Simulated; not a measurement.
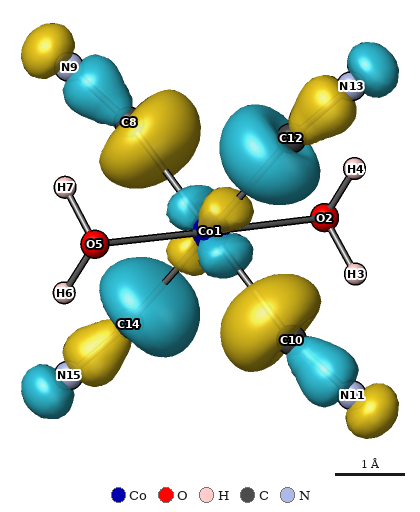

C4H4CoN4O2 (charge −1, quintet). The HOMO (α) at ±0.15 Å⁻³ᐟ² (yellow and cyan are the two phases), seen at an oblique angle.

Geometry: PBE-D4/def2-SVP.

Computed with UKS PBE0-D4/def2-TZVPD.

Input file:

```
crystal:
  periodic: [false, false, false]
  atoms:
    - {symbol: Co, position_ang: [-0.008348, -0.001611, -0.004816]}
    - {symbol: O, position_ang: [-0.091408, 0.205100, 2.193383]}
    - {symbol: H, position_ang: [-1.074325, 0.132381, 2.215324]}
    - {symbol: H, position_ang: [0.057459, 1.179436, 2.153399]}
    - {symbol: O, position_ang: [0.094864, -0.209342, -2.197588]}
    - {symbol: H, position_ang: [-0.043091, -1.185054, -2.165364]}
    - {symbol: H, position_ang: [1.077718, -0.124821, -2.206783]}
    - {symbol: C, position_ang: [2.072302, -0.066005, -0.206148]}
    - {symbol: N, position_ang: [3.145768, -0.093134, -0.705549]}
    - {symbol: C, position_ang: [-2.081766, 0.072336, 0.210275]}
    - {symbol: N, position_ang: [-3.156813, 0.100027, 0.706350]}
    - {symbol: C, position_ang: [0.077381, 2.083228, 0.108074]}
    - {symbol: N, position_ang: [0.147402, 3.176097, 0.559004]}
    - {symbol: C, position_ang: [-0.076453, -2.085252, -0.110440]}
    - {symbol: N, position_ang: [-0.140682, -3.183377, -0.549113]}
basis:
  gaussian: {orbitals: def2-TZVPD, initial_orbitals: start.molden}
total_charge: -1
magnetization: {spin_polarized: true, initial_magnetization: 4}
hamiltonian: {xc: pbe0, dispersion: d4}
scf: {omitted_lower_state_checks: [starts]}
output: {orbitals: {seedname: orbitals}}
```

Command:

```sh
dft run in.yaml --threads 4 --pin off --events-out ev --progress --plain --max-ram 9574MiB
```

What is the character of this orbital?

Answer. By Hirshfeld shares it lies mainly on Co1 (about 20 %), C8 (about 15 %), C12 (about 15 %), C10 (about 15 %) and C14 (about 15 %); it is gerade (even under inversion). Its energy is −4.11 eV.

The PBE0-D4/def2-TZVPD single point behind this (15 atoms in its input) needed 5.8 min of wall time on 4 threads of AMD EPYC 7R43. The host was shared with other jobs. The program was a development build.
